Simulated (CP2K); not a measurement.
# Core excitations of dimethyl carbonate at the C K edge

Dimethyl carbonate (C₃H₆O₃) as a free molecule: its C 1s excitations, computed by linear-response time-dependent DFT in CP2K (PBE with 45 % exact exchange, aug-cc-pVDZ basis) at a relaxed geometry; the core level is corrected by the GW2X method. Each line is drawn as a Gaussian of 0.4 eV full width. Dashed lines mark the ionisation thresholds.

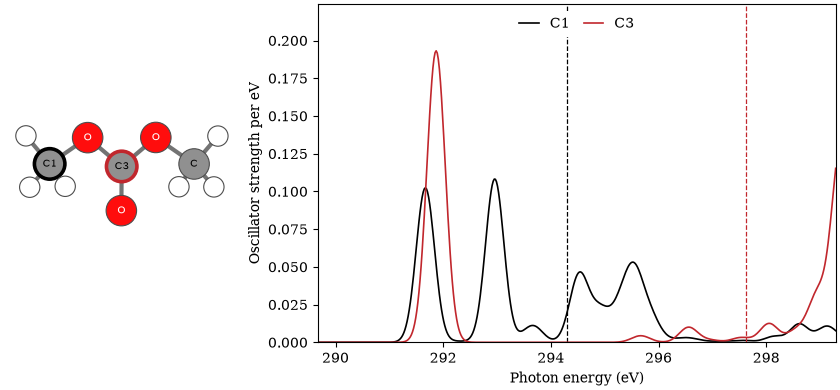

The first maxima lie at 291.7 eV for C1 (bonded to O and three H) and 291.9 eV for C3 (bonded to three O). The level of C3 is the deepest: its ionisation energy, 297.6 eV, exceeds that of C1 by 3.3 eV. C1 stands for two atoms with the same bonds; the curves are for one atom. C 1s lines computed in this way lie anywhere from about right to 2.5 eV too high, depending on the molecule; vibrations are left out. Past the threshold the finite basis replaces the continuum by separate lines, which shouldn't be read one by one.

The run (CP2K, core-level spectrum, PBEh(45%), all-electron, C3H6O3, 12 atoms, basis aug-cc-pVDZ) took 21 s on 4 threads of Arm Neoverse V1, shared host.
